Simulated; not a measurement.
# Transmission over the surface Brillouin zone: Σ11(113) grain boundary in fcc Rh with Ti (substitutional)

Electrons pass Σ11(113) grain boundary in fcc Rh with Ti (substitutional) along the stacking direction (PBE). Each point is one wave vector in the plane, which is kept on the way through; one spin is counted, at the Fermi level. The mesh has 24 × 24 points. The cell repeats in the plane, so there is one such atom to every 12 Å².

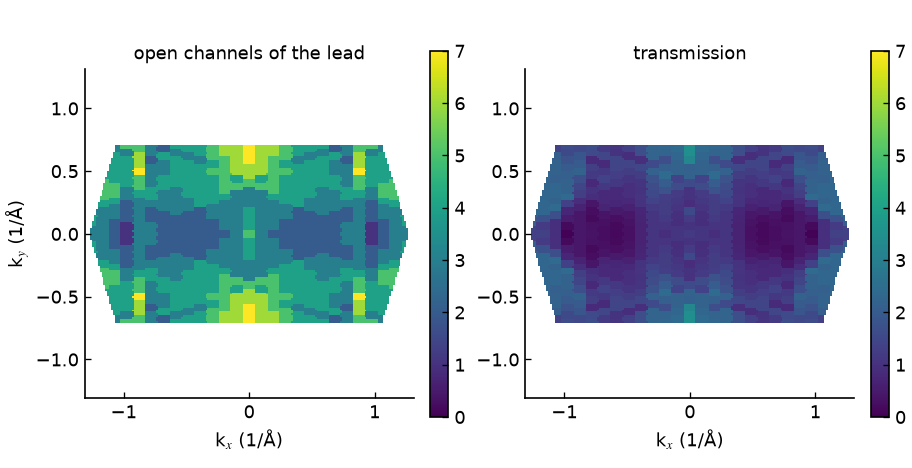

Averaged over the zone the lead offers 3.58 channels a cell and 1.3 pass, 36 %.

Unless a measurement is named, the values are calculated.

The run (SCF and transmission, PBE, TiRh37, 38 atoms, k-mesh 10×10×1, cutoff 420 eV) took 17 min on 4 threads of Arm Neoverse V1, shared host.
